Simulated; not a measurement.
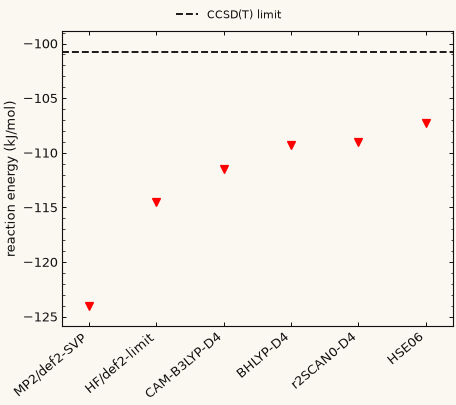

Electronic reaction energy of BSnSiH₇ ([BH2][SnH2][SiH3]) + HCl (Cl) → BH₂Cl (BCl) + SnSiH₆ ([SiH3][SnH3]) (SMILES in brackets) at several levels (functionals in def2-TZVPP unless a basis is named), isolated molecules at PBE0-D4 triple-zeta geometries, minima by their frequencies, no zero-point or thermal terms. The line is frozen-core CCSD(T) at the basis limit (MP2 extrapolated from triple and quadruple zeta, plus CCSD(T) less MP2 in a smaller set). No dispersion term is added to HSE06. The distance of MP2/def2-SVP to the limit includes basis error. Core potentials past Kr.

What do zero-point energy and temperature add?

Answer. Zero-point change 3.0 kJ/mol; at 298.15 K and 1 bar the CCSD(T) limit plus thermal terms gives an enthalpy of reaction of −101.1 and a free energy of −98.9 kJ/mol (harmonic PBE0-D4 modes, ideal gas).

What range do the values span, the line included?

Answer. From −124.0 kJ/mol (MP2/def2-SVP) to −100.7 kJ/mol (CCSD(T) limit).

Known limits of this run: outer-core shells are correlated without core-valence functions, which makes the correlated values less sure; spin-orbit coupling is left out, and with Sn it can shift these values.
